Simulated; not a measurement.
# Single-point calculation of C2H5AlN2

The run: single-point calculation of C2H5AlN2, SMILES C#[C][Al]([NH2])[NH2]. Method and program: B3LYP/def2-SVP, RKS.

The geometry was optimised with r2SCAN/def2-SVP.

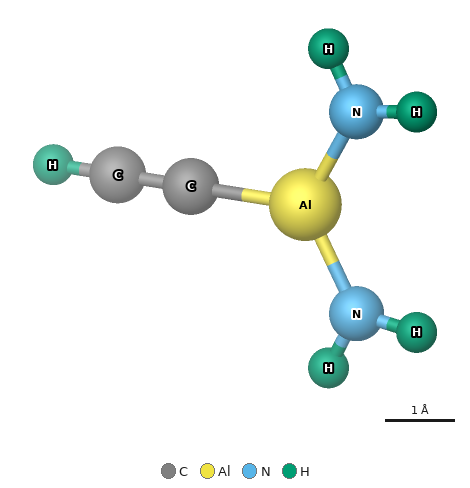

The structure as given in the input (ball-and-stick view, seen at a tilt). Sticks mark near contacts. Bond lengths as drawn: Al–C 1.92 Å, Al–N 1.77 Å, C–C 1.23 Å, C–H 1.08 Å and H–N 1.01 to 1.02 Å.

### Input
```yaml
crystal:
  periodic: [false, false, false]
  atoms:
    - {symbol: C, position_ang: [-2.386675, 1.230602, 0.880094]}
    - {symbol: C, position_ang: [-1.351570, 0.696516, 0.499860]}
    - {symbol: Al, position_ang: [0.266684, -0.138429, -0.094589]}
    - {symbol: N, position_ang: [0.250713, -1.869555, -0.469734]}
    - {symbol: "N", position_ang: [1.731472, 0.845183, -0.251727]}
    - {symbol: H, position_ang: [-3.295886, 1.699726, 1.214079]}
    - {symbol: H, position_ang: [1.031464, -2.431667, -0.791462]}
    - {symbol: H, position_ang: [-0.575797, -2.452975, -0.387306]}
    - {symbol: H, position_ang: [1.764666, 1.837910, -0.042719]}
    - {symbol: H, position_ang: [2.647829, 0.531689, -0.553496]}
basis:
  gaussian:
    orbitals: def2-SVP
hamiltonian:
  xc: {name: B3LYP}
```

Launch command:
```bash
dft run input.yaml --threads 1 --pin off --max-ram 3480MiB --events-out events.jsonl --progress --plain --runs-dir runs
```

### The program's output
```
Functional definition: B3LYP
  name "B3LYP"
  parameter a0 = 0.2
  parameter ax = 0.72
  parameter ac = 0.81
  exchange = (1 - a0 - ax)*slater_x + ax*b88_x + a0*exact_x
  correlation = (1 - ac)*vwn_rpa_c + ac*lyp_c
1176 factors; their error is unknown
mean field evaluation 1: about -11711.0320 eV, gradient 8.8e1 eV
mean field evaluation 2: about -11692.5229 eV, gradient 1.2e2 eV
mean field evaluation 4: about -11727.3855 eV, gradient 7.4e0 eV
mean field evaluation 8: about -11727.5933 eV, gradient 2.0e-1 eV
mean field evaluation 16: about -11727.5934 eV, gradient 1.4e-5 eV
mean field -11727.59339763 eV, -430.9811081144 hartree, gradient 1.4e-5 eV, S^2 0.000000; 0 other end points of the search recorded, 0 dependent functions left out
reference -11727.59366485 eV, -430.9811179348 hartree; 22, 22 occupied and 77, 77 virtual orbitals, 1176 factors
Total energy: -11727.59366485 eV, -430.9811179348 hartree
```

### Results in brief

- outcome: converged
- total energy: −430.981118 hartree
- basis functions: 99
- SCF solution under orbital rotations: stable
- hardware: 1 thread of Intel Xeon @ 2.50GHz (Skylake/Cascade Lake), 32 GiB of memory available, shared host
- wall time: 2.6 s
- peak memory: 0.19 GiB
